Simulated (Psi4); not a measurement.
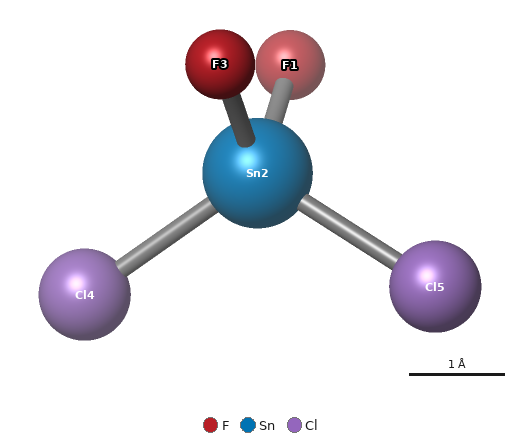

The structure as given in the input (ball-and-stick view, seen at a tilt; atoms are numbered from 1 in the order of the input). Sticks mark near contacts. Bond lengths as drawn: Cl–Sn 2.27 Å and F–Sn 1.89 Å.

**Single-point calculation, with input and output: SnCl2F2**

- system: SnCl2F2, SMILES [F][Sn]([F])([Cl])[Cl]
- method: TPSSh/def2-SVP, RKS, core potentials def2 (Psi4 1.11)

The geometry comes from this level: PBE0-D4/def2-TZVP.

**The input (cl2f2sn.py)**
```python
import psi4

psi4.set_memory('1600 MB')
psi4.set_num_threads(1)
psi4.core.set_output_file('psi4.out', False)

molecule = psi4.geometry("""
0 1
F     -0.136000    -0.318500     1.871500
Sn     0.031600    -0.036600     0.013600
F      1.509000    -1.080200    -0.523100
Cl    -1.837700    -0.793000    -1.030000
Cl     0.483000     2.154700    -0.373400
units angstrom
symmetry c1
""")

psi4.set_options({
    'basis': 'def2-SVP',
    'scf_type': 'df',
    'guess': 'sadno',
})

e, wfn = psi4.energy('tpssh', return_wfn=True)
print(f'total energy {e:.8f} hartree = {e * 27.211386:.5f} eV')
```

Launched with:
```bash
python cl2f2sn.py
```

**Log**
```
=> Loading Basis Set <=

    Name: DEF2-SVP
    Role: ORBITAL
    Keyword: BASIS

    !!!  WARNING: ECP capability is in beta. Please check occupations closely.  !!!

         ---------------------------------------------------------
                                   SCF
                              RKS Reference
                        1 Threads,   1525 MiB Core
         ---------------------------------------------------------

  ==> Geometry <==

    Molecular point group: c1
    Full point group: C1

    Geometry (in Angstrom), charge = 0, multiplicity = 1:

       Center              X                  Y                   Z               Mass
    ------------   -----------------  -----------------  -----------------  -----------------
         F           -0.059196804591    -0.391603229813     1.967301816876    18.998403162730
         SN           0.108403195409    -0.109703229813     0.109401816876   119.902201630000
         F            1.585803195409    -1.153303229813    -0.427298183124    18.998403162730
         CL          -1.760896804591    -0.866103229813    -0.934198183124    34.968852682000
         CL           0.559803195409     2.081596770187    -0.277598183124    34.968852682000

  Running in c1 symmetry.

  Rotational constants: A =      0.07203  B =      0.04968  C =      0.04194 [cm^-1]
  Rotational constants: A =   2159.35184  B =   1489.43231  C =   1257.22390 [MHz]
  Nuclear repulsion =  435.160608896010217

  Charge       = 0
  Multiplicity = 1
  Electrons    = 74
  Nalpha       = 37
  Nbeta        = 37

  ==> Algorithm <==

  SCF Algorithm Type is DF.
  DIIS enabled.
  MOM disabled.
  Fractional occupation disabled.
  Guess Type is SADNO.
  Energy threshold   = 1.00e-06
  Density threshold  = 1.00e-06
  Integral threshold = 1.00e-12

  ==> Primary Basis <==

  Basis Set: DEF2-SVP
    Blend: DEF2-SVP
    Number of shells: 38
    Number of basis functions: 90
    Number of Cartesian functions: 96
    Spherical Harmonics?: true
    Max angular momentum: 2

  Core potential: DEF2-SVP
    Number of shells: 4
    Number of ECP primitives: 18
    Number of ECP core electrons: 28
    Max angular momentum: 3

  ==> DFT Potential <==

   => LibXC <=

    Version 7.1.2

   => Composite Functional: TPSSH <=

    TPSSh Hyb-GGA Exchange-Correlation Functional

    Deriv               =              1
    GGA                 =           TRUE
    Meta                =           TRUE

    Exchange Hybrid     =           TRUE
    MP2 Hybrid          =          FALSE

   => Exchange Functionals <=

    0.9000   Tao, Perdew, Staroverov & Scuseria

   => Exact (HF) Exchange <=

    0.1000               HF

   => Correlation Functionals <=

    1.0000   Tao, Perdew, Staroverov & Scuseria

   => LibXC Density Thresholds  <==

    XC_HYB_MGGA_XC_TPSSH:  1.00E-15

   => Molecular Quadrature <=

    Radial Scheme          =       TREUTLER
    Pruning Scheme         =           NONE
    Nuclear Scheme         =       TREUTLER

    Blocking Scheme        =         OCTREE
    BS radius alpha        =              1
    Pruning alpha          =              1
    Radial Points          =             75
    Spherical Points       =            302
    Total Points           =         106930
    Total Blocks           =            886
    Max Points             =            256
    Max Functions          =             86
    Weights Tolerance      =       1.00E-15

   => Loading Basis Set <=

    Name: (DEF2-SVP AUX)
    Role: JKFIT
    Keyword: DF_BASIS_SCF

  ==> Integral Setup <==

  DFHelper Memory: AOs need 0.040 GiB; user supplied 0.655 GiB.
  SCF_SUBTYPE=INCORE selected. In-core MEM_DF algorithm will be used.
  Using in-core AOs.

  ==> MemDFJK: Density-Fitted J/K Matrices <==

    J tasked:                   Yes
    K tasked:                   Yes
    wK tasked:                   No
    Memory [MiB]:               670
    Algorithm:                 Core
    Schwarz Cutoff:           1E-12
    Mask sparsity (%):       7.3086
    Fitting Condition:        1E-10

   => Auxiliary Basis Set <=

  Basis Set: (DEF2-SVP AUX)
    Blend: DEF2-UNIVERSAL-JKFIT
    Number of shells: 172
    Number of basis functions: 628
    Number of Cartesian functions: 805
    Spherical Harmonics?: true
    Max angular momentum: 5

  Cached 100.0% of DFT collocation blocks in 0.463 [GiB].

  Minimum eigenvalue in the overlap matrix is 2.6999072866E-02.
  Reciprocal condition number of the overlap matrix is 7.9775865773E-03.
    Using symmetric orthogonalization.

  ==> Pre-Iterations <==

   -------------------------------------------------------
    Irrep   Nso     Nmo     Nalpha   Nbeta   Ndocc  Nsocc
   -------------------------------------------------------
     A         90      90      37      37      37       0
   -------------------------------------------------------
    Total      90      90      37      37      37       0
   -------------------------------------------------------

  ==> Iterations <==

                           Total Energy        Delta E     RMS |[F,P]|

   @DF-RKS iter   1: -1333.30954545623763   -1.33331e+03   1.71766e-02 DIIS/ADIIS
   @DF-RKS iter   2: -1332.67431021665357    6.35235e-01   1.96199e-02 DIIS/ADIIS
   @DF-RKS iter   3: -1333.88155689559835   -1.20725e+00   6.68401e-03 DIIS/ADIIS
   @DF-RKS iter   4: -1333.97946887711646   -9.79120e-02   3.00128e-03 DIIS/ADIIS
   @DF-RKS iter   5: -1334.00856912112909   -2.91002e-02   6.83901e-04 DIIS/ADIIS
   @DF-RKS iter   6: -1334.01068836176410   -2.11924e-03   1.61260e-04 DIIS/ADIIS
   @DF-RKS iter   7: -1334.01077449989498   -8.61381e-05   7.01801e-05 DIIS
   @DF-RKS iter   8: -1334.01078834007399   -1.38402e-05   1.64950e-05 DIIS
   @DF-RKS iter   9: -1334.01078916673896   -8.26665e-07   2.51008e-06 DIIS
   @DF-RKS iter  10: -1334.01078918824305   -2.15041e-08   3.75324e-07 DIIS
  Energy and wave function converged.

  ==> Post-Iterations <==

   Electrons on quadrature grid:
      Ntotal   =   73.9998168178 ; deviation = -1.832e-04

    Orbital Energies [Eh]
    ---------------------

    Doubly Occupied:

       1A   -101.391075     2A   -101.391039     3A    -24.606217
       4A    -24.606188     5A     -9.417524     6A     -9.417502
       7A     -7.171807     8A     -7.171788     9A     -7.163331
      10A     -7.163319    11A     -7.163312    12A     -7.163302
      13A     -5.126734    14A     -3.482624    15A     -3.481334
      16A     -3.480604    17A     -1.161383    18A     -1.149320
      19A     -1.095331    20A     -1.087302    21A     -1.086819
      22A     -1.068444    23A     -1.040414    24A     -0.834424
      25A     -0.819877    26A     -0.539104    27A     -0.439124
      28A     -0.434275    29A     -0.431809    30A     -0.391025
      31A     -0.390950    32A     -0.386699    33A     -0.379342
      34A     -0.353787    35A     -0.351143    36A     -0.345525
      37A     -0.342426

    Virtual:

      38A     -0.132945    39A     -0.009180    40A      0.001897
      41A      0.020487    42A      0.114005    43A      0.173247
      44A      0.215460    45A      0.224645    46A      0.295313
      47A      0.315834    48A      0.404058    49A      0.436781
      50A      0.474662    51A      0.557914    52A      0.599583
      53A      0.711710    54A      0.719668    55A      0.722436
      56A      0.726072    57A      0.728276    58A      0.764508
      59A      0.764973    60A      0.771008    61A      0.821912
      62A      0.852454    63A      0.895041    64A      0.912668
      65A      0.924051    66A      1.001603    67A      1.153609
      68A      1.170096    69A      1.186719    70A      1.222094
      71A      1.242738    72A      1.245924    73A      1.335541
      74A      1.360494    75A      1.644425    76A      1.672304
      77A      3.031453    78A      3.054482    79A      3.056058
      80A      3.059688    81A      3.064871    82A      3.090143
      83A      3.093405    84A      3.124333    85A      3.182200
      86A      3.190059    87A     15.095369    88A     15.152605
      89A     15.159054    90A     51.829006

    Final Occupation by Irrep:
              A
    DOCC [    37 ]
    NA   [    37 ]
    NB   [    37 ]

  @DF-RKS Final Energy: -1334.01078918824305

   => Energetics <=

    Nuclear Repulsion Energy =            435.1606088960102170
    One-Electron Energy =               -2792.5001071122483154
    Two-Electron Energy =                1109.6713031613803651
    DFT Exchange-Correlation Energy =     -86.3425941333852336
    Empirical Dispersion Energy =           0.0000000000000000
    VV10 Nonlocal Energy =                  0.0000000000000000
    Total Energy =                      -1334.0107891882430522

Computation Completed

Properties will be evaluated at   0.000000,   0.000000,   0.000000 [a0]

Properties computed using the SCF density matrix

 Multipole Moments:

 ------------------------------------------------------------------------------------
     Multipole            Electronic (a.u.)      Nuclear  (a.u.)        Total (a.u.)
 ------------------------------------------------------------------------------------

 L = 1.  Multiply by 2.5417464519 to convert [e a0] to [Debye]
 Dipole X            :          7.8251712           -8.1149820           -0.2898108
 Dipole Y            :         -7.9188088            8.2122981            0.2934893
 Dipole Z            :          7.8973114           -8.1894410           -0.2921296
 Magnitude           :                                                    0.5054364

 ------------------------------------------------------------------------------------

	total time  =          7 seconds =       0.12 minutes
```

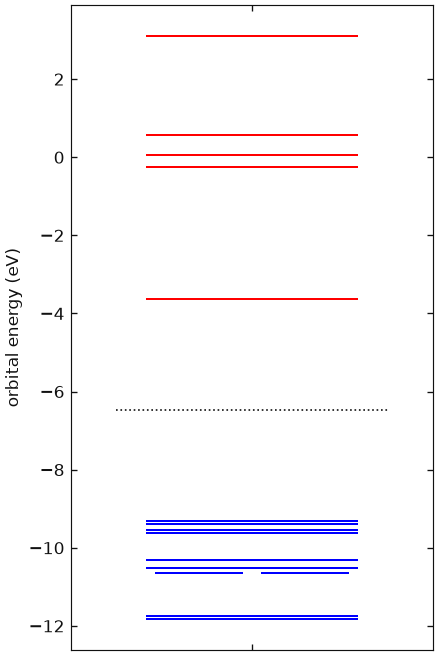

Orbital energies near the frontier; the dotted line parts filled from empty levels, and levels within 0.02 eV of each other stand side by side. Highest filled −9.32 eV, lowest empty −3.62 eV, 5.70 eV apart.

**Results in brief**

```json
{"quantity": "outcome", "value": "converged"}
{"quantity": "total energy", "value": "−1334.010789 hartree"}
{"quantity": "basis functions", "value": "90"}
{"quantity": "HOMO", "value": "−9.32 eV"}
{"quantity": "LUMO", "value": "−3.62 eV"}
{"quantity": "dipole moment", "value": "1.28 D"}
{"quantity": "hardware", "value": "1 thread of Intel Xeon (Sapphire Rapids), 16 GiB of memory available, shared host"}
{"quantity": "wall time", "value": "8.4 s"}
{"quantity": "peak memory", "value": "0.72 GiB"}
```
